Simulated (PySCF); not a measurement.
```xyz
7
charge 0, multiplicity 1
B     0.3155    0.9810    0.3645
F     0.6689   -2.1645    0.1746
C    -0.6463    0.3838   -0.4311
H     0.2800   -1.3215    0.0067
Cl    1.4969    1.6544    1.3325
H    -0.5305    0.3056   -1.5074
H    -1.6143    0.0915   -0.0369
```

Work out the structure from the coordinates.

The species is CH₃BClF. Judged by distances it falls into 2 fragments: CH2BCl, HF. This geometry has Cs symmetry. Coordination: 1 B linear; 1 C trigonal planar.

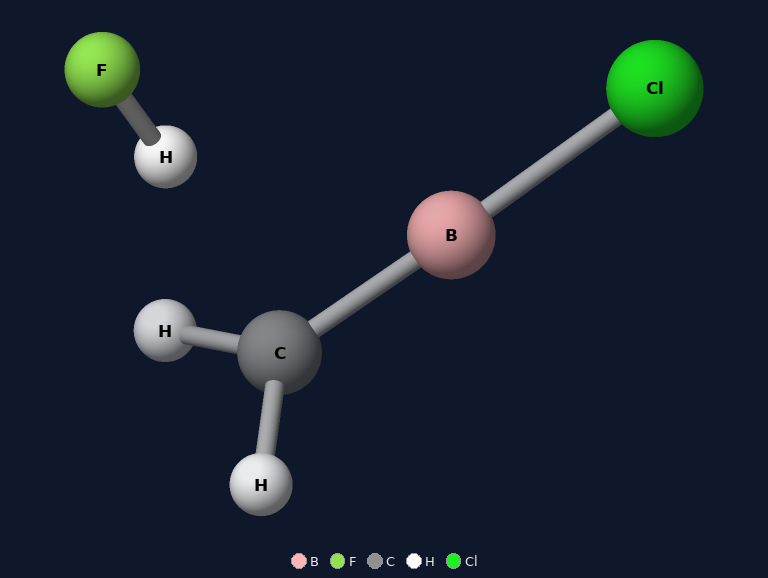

Source: calculation with PySCF.

Timing: the PBE-D4/def2-SVP run behind this (7 atoms in its input) took 2.9 s (wall time) on 4 threads of Arm Neoverse V2. The host was shared with other jobs, which can slow a run.
